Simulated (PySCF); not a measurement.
**C4H9NOSi2 (SMILES [SiH3]N([SiH3])c1ccoc1): density, localisation and related maps**

```xyz
17

Si   -1.6013    1.1757   -1.0083
N    -0.8538    0.0682    0.1049
Si   -1.5606   -1.2870    0.9349
C     0.5498    0.1144    0.1336
C     1.4491   -0.5589   -0.7415
C     2.6972   -0.2147   -0.3308
O     2.6413    0.6144    0.7239
C     1.3373    0.8112    1.0021
H    -1.0062    2.4908   -0.7611
H    -1.3459    0.7759   -2.3986
H    -3.0274    1.1365   -0.7077
H    -2.9906   -1.0107    0.9970
H    -0.9367   -1.3447    2.2585
H    -1.2982   -2.5400    0.2144
H     1.1816   -1.2027   -1.5538
H     3.6708   -0.4822   -0.6916
H     1.0937    1.4538    1.8239
```

Geometry: GFN2-xTB.

These are results of BHandHLYP/pcSseg-1, SCF density, gas phase, non-relativistic (PySCF 2.14.0), not measurements.

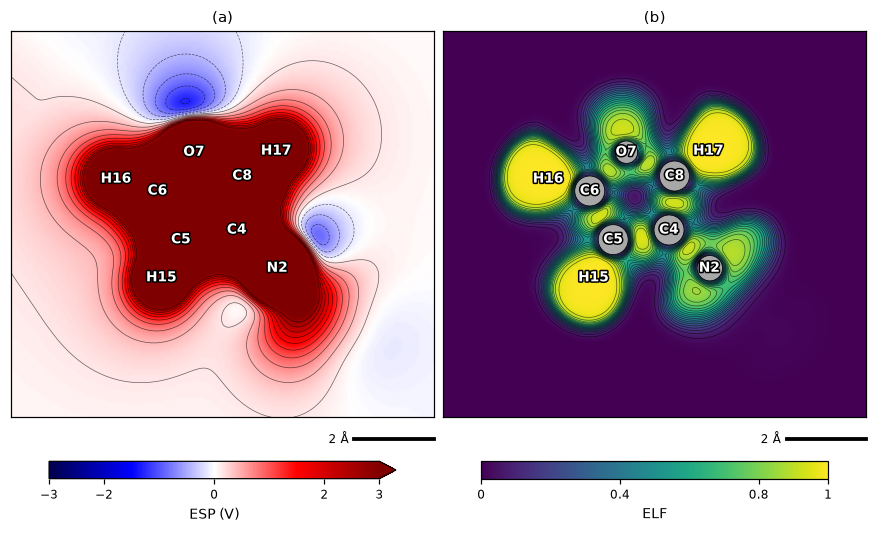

Figure 1. (a) electrostatic potential; (b) ELF on the plane of atoms C6, C5 and H15. Grey discs cover the atomic cores in the ELF map.

Question: Interpret the plot.

Answer: Atoms in the plane: N, C, O and H. C–O (1.34 Å): the ELF peaks at about 0.90 between the atoms (a polar covalent bond). C–C (1.36 Å): the ELF peaks at about 0.95 between the atoms, as expected for localised, covalent bonding. C–N (1.40 Å): the ELF peaks at about 0.90 between the atoms, as expected for a covalent bond. C–H (1.07 Å): the ELF climbs to about 1 towards the hydrogen, as it does in any bond to H; an ordinary covalent bond to hydrogen. C–C (1.42 Å): the ELF peaks at about 0.95 between the atoms; a covalent bond. The ELF also peaks beside N2 and O7, away from the bonds: lone-pair regions. In this plane, outside the dense part of the molecule, the potential is most negative (−1.3 V) near O7.

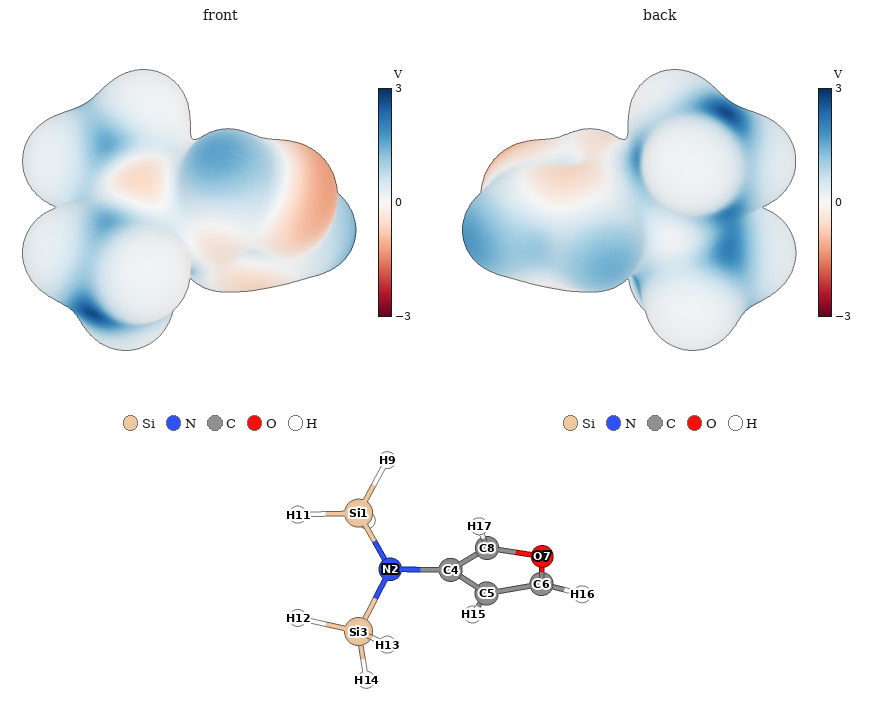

Figure 2. The molecular electrostatic potential painted on the density surface at 0.004 e/bohr³, seen from the front and from behind; the colour scale runs from red (negative) to blue (positive). The bare structure is drawn below in the same view.

Question: Describe the electrostatic potential map.

Answer: The most negative region (about −1.1 V) lies over O7, the most positive (about +2.4 V) over Si1 and Si3. O7 is a likely acceptor of a hydrogen bond.

Question: What dipole moment does the calculation give?

Answer: Its dipole moment is 0.60 D.

Time and hardware: the BHandHLYP/pcSseg-1 NMR shielding run behind this (17 atoms in its input) took 41 s of wall time on one thread of Intel Xeon at 2.6 GHz, with a peak memory of 0.87 GiB. The host was shared with other jobs.
